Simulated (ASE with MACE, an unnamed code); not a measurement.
**A vacancy of W at several sites of Σ5 (210)[001] symmetric tilt boundary in W with 14 % Ti, 8 of 8 solute atoms at the boundaries (56 atoms)**

Aim: make a vacancy of W at several sites of Σ5 (210)[001] symmetric tilt boundary in W with 14 % Ti, 8 of 8 solute atoms at the boundaries (56 atoms), relax each, and compare their energies.

Program: the unnamed code. Level of theory: Kohn-Sham DFT, PBE, PAW (set soft_2), plane waves. Results are calculated unless marked as measured.

## Step 1: The structure

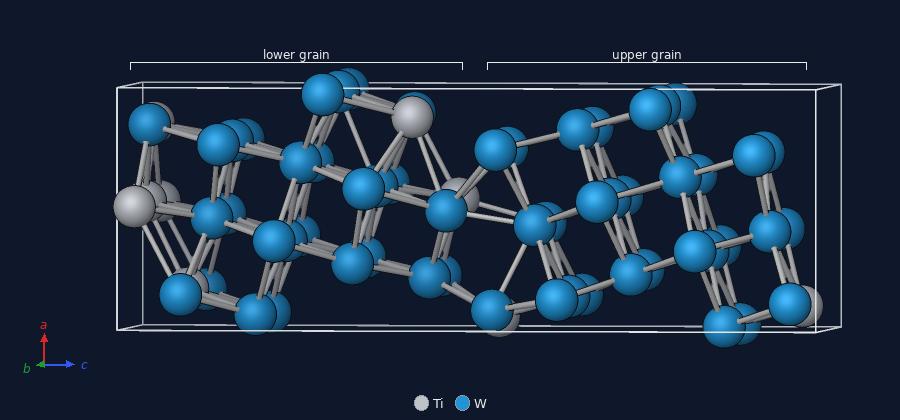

The cell as given, from the side, with the c axis across the page (titanium light grey, tungsten blue). Some periodic images of atoms are drawn too.

The cell holds 56 atoms: 8 Ti and 48 W. Its edges and angles: a = 7.142 Å, b = 6.388 Å, c = 20.703 Å, α = 90.0°, β = 90.0°, γ = 90.0°. It derives from W and Ti. Two grains of W, mirror images, two boundaries a cell, the joint chosen and relaxed with the MACE-MP-0b2 potential; the cell scaled by Vegard's rule for 8 Ti among 56 atoms, 8 of them put at random on the 18 sites nearest the other grain and the rest on the 18 sites farthest from it; atoms relaxed with that potential at fixed cell. Lattice constants are starting values near those of PBE. Regions: lower grain, 28 atoms (6 Ti and 22 W); upper grain, 28 atoms (26 W and 2 Ti).

Limits known from the start: The levels lack spin–orbit coupling, which is large for the heavy elements here.

## Step 2: Single point at the start

A single point comes first, to see the forces before anything moves.

Contents of input.yaml:

```yaml
crystal:
  lattice:
    - [7.14182, 0.0, 0.0]
    - [0.0, 6.38784, 0.0]
    - [0.0, 0.0, 20.70258]
  atoms:
    - { symbol: Ti, position: [0.5099, 0.9976, 0.01009] }
    - { symbol: Ti, position: [0.83952, 0.25105, 0.01106] }
    - { symbol: W, position: [0.14731, 0.00322, 0.07635] }
    - { symbol: W, position: [0.46482, 0.25316, 0.11297] }
    - { symbol: W, position: [0.76622, 0.99876, 0.13007] }
    - { symbol: W, position: [0.06031, 0.25094, 0.1772] }
    - { symbol: W, position: [0.37016, 0.00123, 0.21003] }
    - { symbol: W, position: [0.6812, 0.25331, 0.23894] }
    - { symbol: W, position: [0.97431, 0.00266, 0.27976] }
    - { symbol: W, position: [0.28829, 0.25379, 0.31296] }
    - { symbol: W, position: [0.58628, 0.99811, 0.33801] }
    - { symbol: W, position: [0.88221, 0.25063, 0.38423] }
    - { symbol: W, position: [0.20854, 0.00654, 0.41261] }
    - { symbol: Ti, position: [0.53121, 0.25251, 0.44747] }
    - { symbol: W, position: [0.11561, 0.98995, 0.9479] }
    - { symbol: W, position: [0.40922, 0.25166, 0.91252] }
    - { symbol: W, position: [0.72755, 0.99012, 0.89646] }
    - { symbol: W, position: [0.01658, 0.24268, 0.84935] }
    - { symbol: W, position: [0.33185, 0.00058, 0.8122] }
    - { symbol: W, position: [0.63041, 0.24977, 0.78731] }
    - { symbol: W, position: [0.91598, 0.00227, 0.74841] }
    - { symbol: W, position: [0.23849, 0.24908, 0.71147] }
    - { symbol: W, position: [0.53471, 0.99872, 0.67216] }
    - { symbol: W, position: [0.82406, 0.24796, 0.63857] }
    - { symbol: W, position: [0.13043, 0.00171, 0.61467] }
    - { symbol: W, position: [0.43153, 0.24507, 0.57154] }
    - { symbol: W, position: [0.74718, 0.97536, 0.52599] }
    - { symbol: Ti, position: [0.04525, 0.25059, 0.50498] }
    - { symbol: Ti, position: [0.52093, 0.50724, 0.00831] }
    - { symbol: W, position: [0.84277, 0.75227, 0.02273] }
    - { symbol: Ti, position: [0.16229, 0.49289, 0.06806] }
    - { symbol: W, position: [0.45886, 0.75395, 0.11179] }
    - { symbol: W, position: [0.77223, 0.49748, 0.13189] }
    - { symbol: W, position: [0.06234, 0.75186, 0.17432] }
    - { symbol: W, position: [0.36178, 0.50355, 0.20931] }
    - { symbol: W, position: [0.68838, 0.74973, 0.23864] }
    - { symbol: W, position: [0.97497, 0.49787, 0.28409] }
    - { symbol: W, position: [0.27263, 0.75168, 0.31314] }
    - { symbol: W, position: [0.58655, 0.50629, 0.33912] }
    - { symbol: Ti, position: [0.87619, 0.75343, 0.39905] }
    - { symbol: W, position: [0.20953, 0.50003, 0.41416] }
    - { symbol: W, position: [0.49143, 0.75439, 0.44744] }
    - { symbol: Ti, position: [0.09715, 0.51041, 0.94834] }
    - { symbol: W, position: [0.40928, 0.74709, 0.91007] }
    - { symbol: W, position: [0.73021, 0.49706, 0.89254] }
    - { symbol: W, position: [0.01658, 0.74962, 0.84503] }
    - { symbol: W, position: [0.32215, 0.49748, 0.81255] }
    - { symbol: W, position: [0.63169, 0.74509, 0.78186] }
    - { symbol: W, position: [0.91899, 0.4979, 0.74339] }
    - { symbol: W, position: [0.22937, 0.74968, 0.71164] }
    - { symbol: W, position: [0.53484, 0.49336, 0.67237] }
    - { symbol: W, position: [0.82597, 0.7486, 0.63542] }
    - { symbol: W, position: [0.13371, 0.4971, 0.61344] }
    - { symbol: W, position: [0.43188, 0.74635, 0.57395] }
    - { symbol: W, position: [0.74736, 0.52591, 0.52688] }
    - { symbol: W, position: [0.08082, 0.75266, 0.51304] }
kpoints:
  mp_grid: { grid: [2, 3, 1] }
hamiltonian:
  xc: pbe
scf:
  occupations: { method: fermi_dirac, width: 0.1 }
output:
  forces: true
```

Launch:

```
dft run input.yaml --threads 6 --pin off --max-ram 102400MiB --backend cuda --events-out ev --progress --plain --runs-dir out
```

Numbers of over 12 decimals in the logs are rounded to 6 here.

The program printed:

```text
Engine: dft, x86_64-unknown-linux-gnu
Pseudopotentials: kind: paw
Pseudopotential: Ti, paw, valence charge 12, recommended cutoff 420 eV (normal), Ti.paw
Pseudopotential: W, paw, valence charge 14, recommended cutoff 420 eV (normal), W.paw
[... 5 lines on functional and potentials left out ...]
device memory: the entry about to start is reckoned to put 15.6 GiB on a device that reports 58.8 GiB free
GPU FFT provider: cuFFT
GPU libraries: cuBLAS 13.8.2, cuFFT 12.4.0, cuSOLVER 12.3.4
Crystal: 56 atoms, lattice volume = 944.468 Å³
Basis set: ecut = 420 eV, 18407 PW (Γ), exchange–correlation on 96×90×288 points (8 copies of the dense FFT grid, shifted against one another)
Bands: 461, of which v1, the nominal top of the filled ones, is band 384 counted from 1 (383 counted from 0)
Symmetry: 1 space group operations
Space group: P1 (ITA 1), of the structure as read, at distance tolerance 9.8e-5 Å
k-points: 4 of 6 (time reversal used)
[... 5 lines on functional and potentials left out ...]
Initial density: superposition of atomic densities (neutral atoms: chi_scale 0, normalization atom), corrected by the library's trained network
Initial wavefunctions: pseudopotential atomic-orbital guess
GPU buffer pool allocated for 311040 grid points (all kernels)
GPU transforms: local potential and band sums: pruned to the plane-wave sphere, on 48×45×144
Functional: x = pbe(κ = 0.804, μ = 0.219515), c = pbe(β = 0.066725)
SCF iter   1: F=—  HF=-518456.518129 eV  |F-HF|=—  |Δ(HF+E_count)|=         —  Δρ=8.98e-3  dr2=1.23e1  ethr=1.77e-3  ⟨swp⟩=4.8  Hψ=6804  notcnv=0
preconditioner: auto → Kerker (q_TF=auto, 2.636 Å⁻¹)  [metal: Δε(μ)=0.058 eV  Ē_g=4.376 eV  σ=0.100 eV  W_gap=0.15  n_scr=280 (ndim 8)  ℏωp=21.6 eV  f_vac=0.000  D(μ)=40.28/eV (n_scr^D=336)]
SCF iter   2: F=—  HF=-518456.338824 eV  |F-HF|=—  |Δ(HF+E_count)|=   1.79e-1  Δρ=4.77e-3  dr2=4.08e0  ethr=1.60e-3  ⟨swp⟩=1.0  Hψ=2124  notcnv=0
SCF iter   3: F=—  HF=-518456.258472 eV  |F-HF|=—  |Δ(HF+E_count)|=   8.04e-2  Δρ=7.29e-4  dr2=7.97e-2  ethr=5.31e-4  ⟨swp⟩=1.0  Hψ=1844  notcnv=0
SCF iter   4: F=—  HF=-518456.260260 eV  |F-HF|=—  |Δ(HF+E_count)|=   1.79e-3  Δρ=2.10e-4  dr2=5.43e-3  ethr=1.04e-5  ⟨swp⟩=1.0  Hψ=1844  notcnv=0
SCF iter   5: F=—  HF=-518456.251330 eV  |F-HF|=—  |Δ(HF+E_count)|=   8.93e-3  Δρ=6.35e-5  dr2=3.70e-4  ethr=7.07e-7  ⟨swp⟩=1.5  Hψ=1852  notcnv=0
SCF iter   6: F=—  HF=-518456.251308 eV  |F-HF|=—  |Δ(HF+E_count)|=   2.23e-5  Δρ=1.73e-5  dr2=2.47e-5  ethr=4.82e-8  ⟨swp⟩=2.0  Hψ=2327  notcnv=0
SCF iter   7: F=—  HF=-518456.257462 eV  |F-HF|=—  |Δ(HF+E_count)|=   6.15e-3  Δρ=4.74e-6  dr2=1.19e-6  ethr=3.22e-9  ⟨swp⟩=2.0  Hψ=2521  notcnv=0
SCF iter   8: F=-518456.257462 eV  HF=-518456.257462 eV  |F-HF|=5.51e-8  |Δ(HF+E_count)|=   6.57e-8  Δρ=1.32e-6  dr2=6.04e-8  ethr=1.30e-11  ⟨swp⟩=4.0  Hψ=5512  notcnv=0
SCF 1 converged in 8 iterations: F = -518456.257462 eV  dr2 = 6.04e-8
  greatest PAW one-centre occupation: 1.000 electrons in one spin orbital (limit 2), on the W atom at site 29 (counted from 0), in its partial waves of l = 0
SCF converged after 8 iterations
Free energy (F): -518456.257462 eV
Harris-Foulkes:  -518456.257462 eV  (|F-HF|=5.51e-8)
Internal energy: -518454.888822 eV  (E = F + TS)
E sigma→0 (E₀):  -518455.573142 eV
Entropy (-TS):   -1.368639 eV (-24.440 meV/atom)
Fermi energy:    19.814132 eV
--- Per-component energies (eV) ---
  E_band       = -6210.523075
  E_kinetic    = 23705.444068
  E_local      = -39331.867917  (includes V_loc(G=0)·N_el)
  E_nonlocal   = 101.125082
  E_hartree    = 14535.168234
  E_xc         = -13560.596211
  E_vxc        = -12395.695554  (∫ρ·V_xc dr)
  E_paw        = -419376.454085  (= ΣΔE_a)
  E_vpaw       = -7359.861400  (= ΣTr[D̂ρ^β])
  E_aug_tail   = -0.001851  (compensation charges beyond the density's cutoff)
  E_ewald      = -84527.706143
  E_smearing   = -1.368639  (= −TS)
  E_closure    = -0.000000  (closes the sum)
  Σ components = -518456.257462   (vs F -518456.257462, Δ=0.00e0)
--- Forces (eV/Å), atoms counted from 1 ---
  atom   1  Ti    -0.86606518    -0.08492895     0.11238890
  atom   2  Ti    -0.28686403    -0.32180257     0.14304319
  atom   3  W      0.77575338    -0.00925718    -1.07288690
  atom   4  W     -0.21190731    -0.05609730    -0.81884207
  atom   5  W     -0.24517637    -0.16532230     1.17662704
  atom   6  W      0.68684334     0.16543610    -0.32166757
  atom   7  W      0.09350872     0.03767396    -0.14793494
  atom   8  W     -0.43725086    -0.13681096     0.59681184
  atom   9  W      0.47553427    -0.17248959    -0.38836779
  atom  10  W     -0.37885893    -0.17116648    -0.29679074
  atom  11  W      0.11211249     0.35016197     1.03147251
  atom  12  W      0.16063582    -0.00988005    -0.73509887
  atom  13  W     -1.01857374    -0.08095077     0.55663248
  atom  14  Ti    -0.30858639    -0.00174671    -0.84619000
[...]
atom  55  W     -0.70527601    -1.83027122     1.25747771
  atom  56  W      1.11846487     0.02090532    -1.13173552
  max |Σ_I F_I| component: 1.35e-4 eV/Å
```

It took 5.1 s on 1 × NVIDIA H100 80GB HBM3 with 6 threads of AMD EPYC 7R13 (Zen 3), shared host; peak memory 1.2 GiB.

Reading the cycles: dr2 is the Hartree energy of the density residual (eV), the measure of convergence; HF is the Harris–Foulkes estimate of the energy, which meets the free energy F at convergence.

That memory is the host's; the program planned 15.6 GiB on the GPU.

The r.m.s. force at the start is 0.57 eV/Å.

## Step 3: Relaxation

With the cell held, the atoms are moved downhill towards a nearby minimum.

Contents of input.yaml:

```yaml
crystal:
  lattice:
    - [7.14182, 0.0, 0.0]
    - [0.0, 6.38784, 0.0]
    - [0.0, 0.0, 20.70258]
  atoms:
    [... the 56 atom lines of step 2 ...]
kpoints:
  mp_grid: { grid: [2, 3, 1] }
hamiltonian:
  xc: pbe
scf:
  occupations: { method: fermi_dirac, width: 0.1 }
output:
  forces: true
relax:
  f_tol: 0.05
  max_steps: 150
```

The program printed:

```text
[...]
GPU FFT provider: cuFFT
GPU libraries: cuBLAS 13.8.2, cuFFT 12.4.0, cuSOLVER 12.3.4
Crystal: 56 atoms, lattice volume = 944.468 Å³
Basis set: ecut = 420 eV, 18407 PW (Γ), exchange–correlation on 96×90×288 points (8 copies of the dense FFT grid, shifted against one another)
Bands: 461, of which v1, the nominal top of the filled ones, is band 384 counted from 1 (383 counted from 0)
Symmetry: 1 space group operations
[...]
k-points: 4 of 6 (time reversal used)
[...]
GPU buffer pool allocated for 311040 grid points (all kernels)
[...]
SCF iter   1: F=—  HF=-518456.518129 eV  |F-HF|=—  |Δ(HF+E_count)|=         —  Δρ=8.98e-3  dr2=1.23e1  ethr=1.77e-3  ⟨swp⟩=4.8  Hψ=6804  notcnv=0
[...]
SCF iter   5: F=—  HF=-518456.257463 eV  |F-HF|=—  |Δ(HF+E_count)|=   2.81e-3  Δρ=6.36e-5  dr2=3.72e-4  ethr=7.07e-7  ⟨swp⟩=1.5  Hψ=1852  notcnv=0
SCF iter   6: F=-518456.257440 eV  HF=-518456.257463 eV  |F-HF|=2.30e-5  |Δ(HF+E_count)|=   1.16e-7  Δρ=1.73e-5  dr2=2.45e-5  ethr=8.14e-9  ⟨swp⟩=3.0  Hψ=5875  notcnv=0
SCF 1 converged in 6 iterations: F = -518456.257440 eV  dr2 = 2.45e-5
[...]
relax step   1: F+E_penalty+E_count = -518456.25743961 eV  Δ(F+E_penalty+E_count) = +0.000e0 eV  max|allowed force component| = 1.830e0 eV/Å  Δτ_max = 0.0000 Å  (6 SCF iters, dr2 threshold 6.25e-5 eV, accepted)
[... from here on, the SCF cycles and remarks between the steps are left out ...]
relax step   2: F+E_penalty+E_count = -518458.66332998 eV  Δ(F+E_penalty+E_count) = -2.406e0 eV  max|allowed force component| = 5.861e-1 eV/Å  Δτ_max = 0.1949 Å  (6 SCF iters, dr2 threshold 1.00e-4 eV, accepted)
relax step   3: F+E_penalty+E_count = -518459.19324577 eV  Δ(F+E_penalty+E_count) = -5.299e-1 eV  max|allowed force component| = 2.663e-1 eV/Å  Δτ_max = 0.2000 Å  (6 SCF iters, dr2 threshold 2.15e-5 eV, accepted)
relax step   4: F+E_penalty+E_count = -518459.24914102 eV  Δ(F+E_penalty+E_count) = -5.590e-2 eV  max|allowed force component| = 4.173e-1 eV/Å  Δτ_max = 0.2000 Å  (7 SCF iters, dr2 threshold 7.27e-6 eV, accepted)
relax step   5: F+E_penalty+E_count = -518459.30245802 eV  Δ(F+E_penalty+E_count) = -5.332e-2 eV  max|allowed force component| = 1.455e-1 eV/Å  Δτ_max = 0.0804 Å  (6 SCF iters, dr2 threshold 3.59e-5 eV, accepted)
relax step   6: F+E_penalty+E_count = -518459.34763479 eV  Δ(F+E_penalty+E_count) = -4.518e-2 eV  max|allowed force component| = 1.833e-1 eV/Å  Δτ_max = 0.2000 Å  (7 SCF iters, dr2 threshold 2.57e-6 eV, accepted)
relax step   7: F+E_penalty+E_count = -518459.36463016 eV  Δ(F+E_penalty+E_count) = -1.700e-2 eV  max|allowed force component| = 9.454e-2 eV/Å  Δτ_max = 0.0351 Å  (6 SCF iters, dr2 threshold 4.09e-6 eV, accepted)
relax step   8: F+E_penalty+E_count = -518459.37034184 eV  Δ(F+E_penalty+E_count) = -5.712e-3 eV  max|allowed force component| = 7.821e-2 eV/Å  Δτ_max = 0.0472 Å  (7 SCF iters, accepted)
relax step   9: F+E_penalty+E_count = -518459.38476555 eV  Δ(F+E_penalty+E_count) = -1.442e-2 eV  max|allowed force component| = 1.081e-1 eV/Å  Δτ_max = 0.0744 Å  (8 SCF iters, accepted)
relax step  10: F+E_penalty+E_count = -518459.40214377 eV  Δ(F+E_penalty+E_count) = -1.738e-2 eV  max|allowed force component| = 1.349e-1 eV/Å  Δτ_max = 0.0961 Å  (7 SCF iters, dr2 threshold 8.00e-6 eV, accepted)
relax step  11: F+E_penalty+E_count = -518459.39658156 eV  Δ(F+E_penalty+E_count) = +5.562e-3 eV  max|allowed force component| = 2.958e-1 eV/Å  Δτ_max = 0.1952 Å  (6 SCF iters, dr2 threshold 1.82e-5 eV, rejected (line search))
relax step  12: F+E_penalty+E_count = -518459.41225539 eV  Δ(F+E_penalty+E_count) = -1.011e-2 eV  max|allowed force component| = 1.632e-1 eV/Å  Δτ_max = 0.0976 Å  (8 SCF iters, accepted)
relax step  13: F+E_penalty+E_count = -518459.42656034 eV  Δ(F+E_penalty+E_count) = -1.430e-2 eV  max|allowed force component| = 1.178e-1 eV/Å  Δτ_max = 0.0615 Å  (6 SCF iters, dr2 threshold 2.66e-5 eV, accepted)
relax step  14: F+E_penalty+E_count = -518459.42667745 eV  Δ(F+E_penalty+E_count) = -1.171e-4 eV  max|allowed force component| = 1.361e-1 eV/Å  Δτ_max = 0.0391 Å  (6 SCF iters, dr2 threshold 7.22e-6 eV, accepted)
relax step  15: F+E_penalty+E_count = -518459.42855697 eV  Δ(F+E_penalty+E_count) = -1.880e-3 eV  max|allowed force component| = 3.705e-2 eV/Å  Δτ_max = 0.0219 Å  (6 SCF iters, dr2 threshold 9.65e-6 eV, accepted)
relax step  16: F+E_penalty+E_count = -518459.42855739 eV  Δ(F+E_penalty+E_count) = -4.233e-7 eV  max|allowed force component| = 3.700e-2 eV/Å  Δτ_max = 0.0000 Å  (6 SCF iters, accepted)
SCF converged after 6 iterations
Free energy (F): -518459.428557 eV
[...]
Internal energy: -518458.263015 eV  (E = F + TS)
E sigma→0 (E₀):  -518458.845786 eV
Entropy (-TS):   -1.165543 eV (-20.813 meV/atom)
Fermi energy:    19.789009 eV
[...]
Σ components = -518459.428557   (vs F -518459.428557, Δ=0.00e0)
--- Forces (eV/Å), atoms counted from 1 ---
  atom   1  Ti    -0.00726571     0.00087754    -0.01400247
  atom   2  Ti    -0.00555549     0.00804812     0.00198906
  atom   3  W     -0.00651637     0.00220672    -0.01430663
  atom   4  W      0.01236024    -0.00018882     0.00486876
[...]
atom  56  W     -0.01607898     0.00595276     0.00385434
  max |Σ_I F_I| component: 6.76e-7 eV/Å
--- Relaxed structure (16 steps of the walk, 15 accepted, 0 SCFs on fresh bases) ---
  F+E_penalty+E_count = -518459.42855739 eV   max|allowed force component| = 3.700e-2 eV/Å
  atoms:
    - { symbol: Ti, position: [0.506743, 0.999874, 0.00980275] }
    - { symbol: Ti, position: [0.836846, 0.253568, 0.015710] }
    - { symbol: W, position: [0.130548, 0.031764, 0.072958] }
    - { symbol: W, position: [0.433640, 0.274322, 0.109324] }
[...]
- { symbol: W, position: [0.103945, 0.747734, 0.509328] }
```

Run time: 33 s. Hardware: 1 × NVIDIA H100 80GB HBM3 with 6 threads; peak memory 1.3 GiB; 73 s of CPU time.

That memory is the host's; the program planned 15.6 GiB on the GPU.

The relaxation converged after 16 steps, 3.17 eV below its start, with a largest force component of 0.037 eV/Å.

[end of part 1 of 3]

[Logs are printed without paths, hosts, clocks, repeated set-up lines and the standing remarks that a program may print on its own settings, such as how far it seeks lower states.]

[Hosts, paths, dates, database ids (printed as entryN), source tags and the programs' standing remarks are cut or masked in the printed files.]
